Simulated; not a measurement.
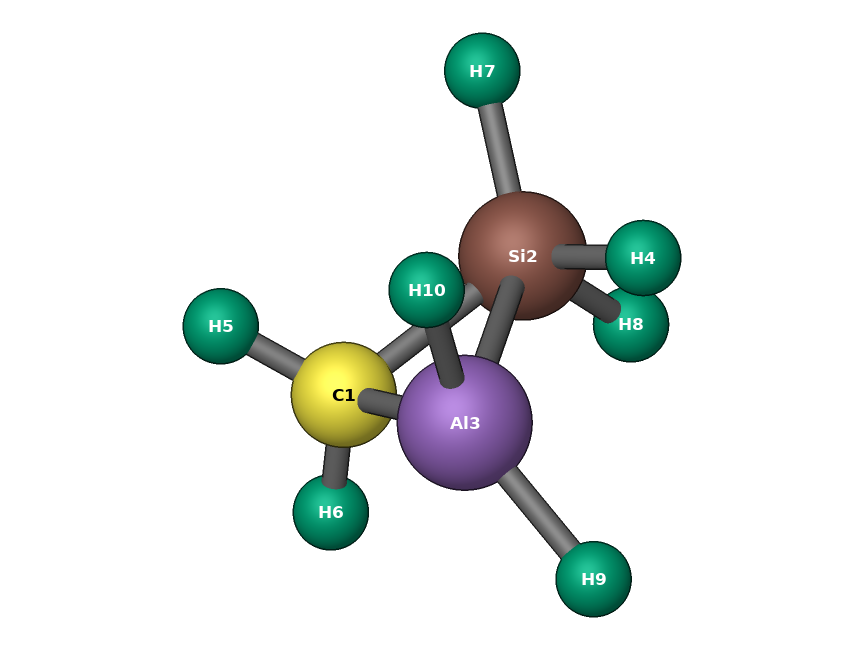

The questions are on Mulliken charges. The computed structure is the end point of a PBE-D4/def2-SVP optimisation. No frequency run is at hand to confirm it as a minimum. Method: RKS PBE-D4/def2-SVP.

Give the Mulliken charges atom by atom.

```tsv
atom	value (e)
C1	−0.47
Si2	0.27
Al3	0.40
H4	−0.07
H5	0.09
H6	0.09
H7	−0.03
H8	−0.03
H9	−0.13
H10	−0.13
```

Mulliken values depend strongly on the basis set and can even reverse the polarity of a bond.

Time and hardware: the run behind this (10 atoms in its input) took 30 s of wall time on 2 threads of Arm Neoverse V2. The host was shared, and the program was a development build.
